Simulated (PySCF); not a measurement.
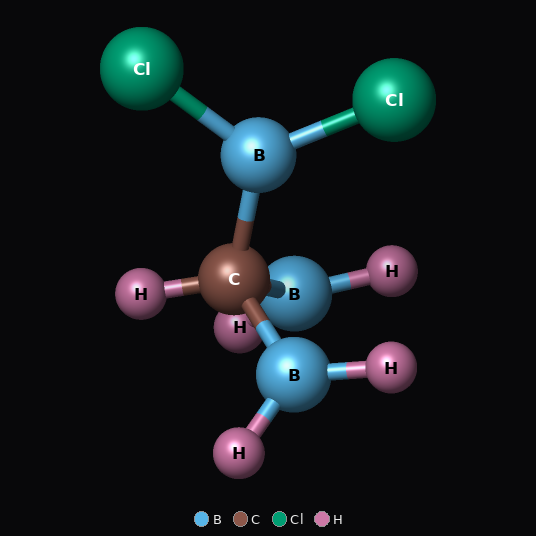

The picture shows a molecular structure as a ball-and-stick model. Every bond is drawn as one stick, whatever its order.

The computed structure is the end point of a GFN2-xTB optimisation. No frequency run is at hand to confirm it as a minimum.

> Count the atoms of each element.

CH5B3Cl2, 11 atoms: 1 carbon, 5 hydrogen, 3 boron and 2 chlorine.

> How many atoms are distinct by symmetry?

8: 2 B, 1 C, 1 B, 1 Cl, 1 Cl, 2 H, 2 H, 1 H.

> Write the SMILES.

BC(B)B(Cl)Cl

> How many bonds of each kind are drawn?

4 B–H, 3 C–B, 2 B–Cl, 1 C–H.

> Give the symmetry (Schoenflies symbol).

Cs.

The parts below concern this one geometry. Atoms keep their numbers from picture to picture.

**Dipole moment**

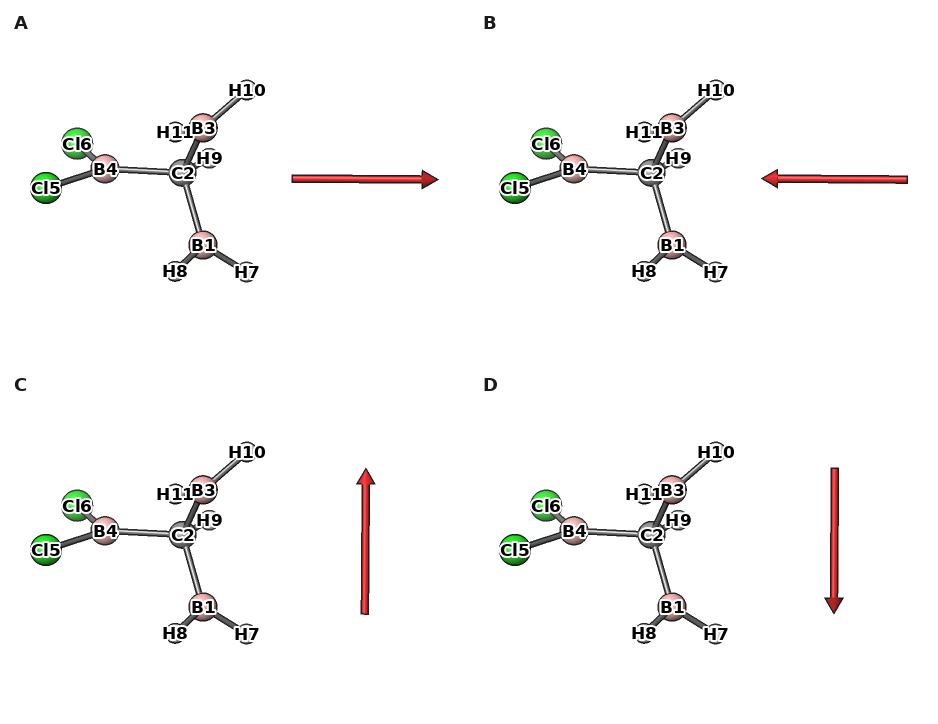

The same molecule four times, each with an arrow. No frequency run is at hand to confirm it as a minimum. Level of theory: CAM-B3LYP/def2-SVPD, gas phase (PySCF 2.14.0).

> Which arrow points along the dipole moment, from the negative to the positive end?

A. The dipole moment is 1.04 D; it points from the side of Cl5 to the side of H7, H10 (the outermost atoms at the two ends).

**Excitation**

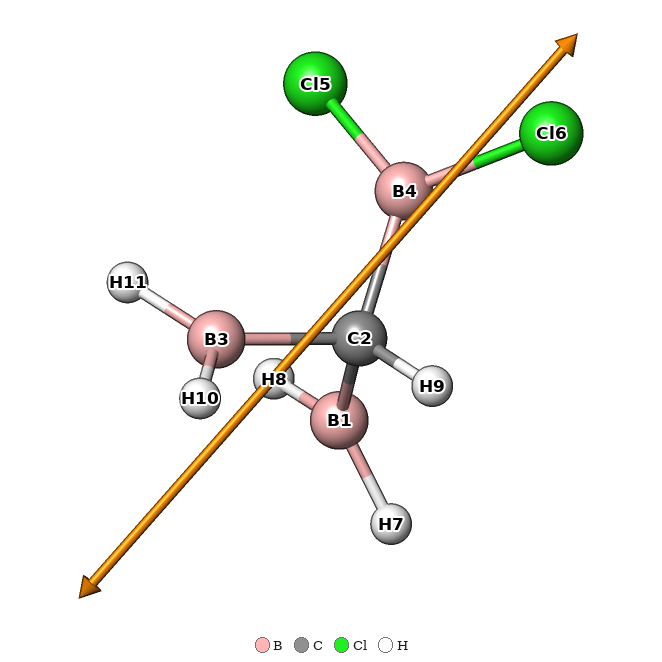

The double arrow shows the direction of the transition dipole to excited singlet state 4 (its length means nothing). No frequency run is at hand to confirm it as a minimum. Level of theory: TDDFT CAM-B3LYP/def2-SVPD, vertical, gas phase, core orbitals frozen in the response (PySCF 2.14.0).

> Give its energy, strength and character.

6.08 eV (204 nm), oscillator strength 0.025, of mixed character, with the largest part HOMO−1 → LUMO (weight 0.50); transition dipole 1.05 D.

**Polarisability**

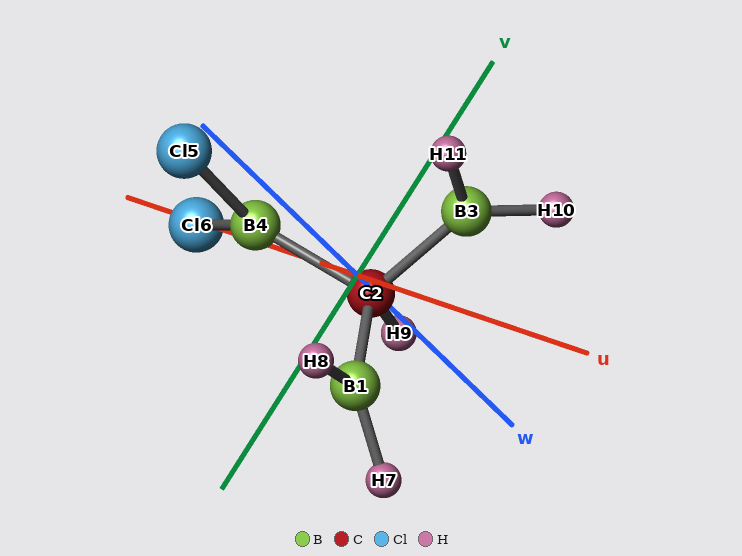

The lines u, v and w are the principal axes of the static dipole polarisability. No frequency run is at hand to confirm it as a minimum. Method: CAM-B3LYP/def2-SVPD (PySCF 2.14.0).

> Along which axis is the molecule most polarisable, and along which least?

Most along u (close to the long direction B3···Cl6), least along v.

> Give the three principal values.

u 85.9, v 69.6, w 79.8 bohr³; mean 78.4, anisotropy 14.2 bohr³.

The geometry is semi-empirical. Around B such bond lengths and angles can be off by a tenth of an ångström or more and by several degrees, and values that hang on the shape move with them.

Time and hardware: the TDDFT CAM-B3LYP/def2-SVPD run behind this (11 atoms in its input) took 21 s of wall time on one thread (processor not recorded).
